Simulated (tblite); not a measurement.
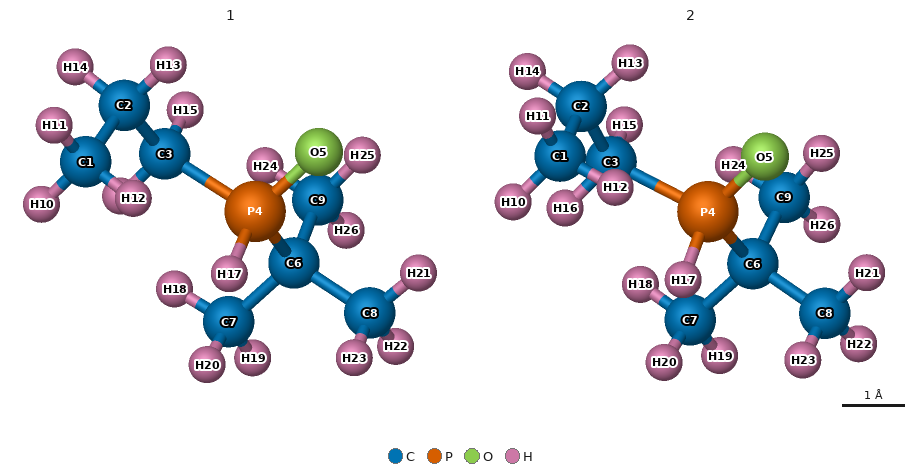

Two geometries of C$_{7}$H$_{17}$OP, drawn at one scale. One is the start of a relaxation, the other its converged end. The picture is a ball-and-stick view, seen from a free direction.

Method: GFN2-xTB geometry optimisation, gas phase (tblite). 

Q: Which of the two is the end point?

A: Structure 2 is the relaxed one. The largest move after the best rigid fit is that of H15, 0.45 Å. By element the largest moves are H 0.45 Å, C 0.28 Å, O 0.26 Å, P 0.18 Å. Near-neighbour distances that change, for instance: P4–O5 1.493 → 1.464 Å, C3–H15 1.110 → 1.095 Å, P4–C6 1.872 → 1.857 Å, P4–H17 1.414 → 1.400 Å. Among the angles between lasting bonds that change: C6–P4–H17 107.7° → 100.8°, C3–P4–O5 108.8° → 113.6°, C3–P4–C6 104.4° → 108.8°. Over 135 geometry steps the energy falls by 0.276 eV. The run took 1.1 s on 1 thread of Arm Neoverse V2 (shared host).
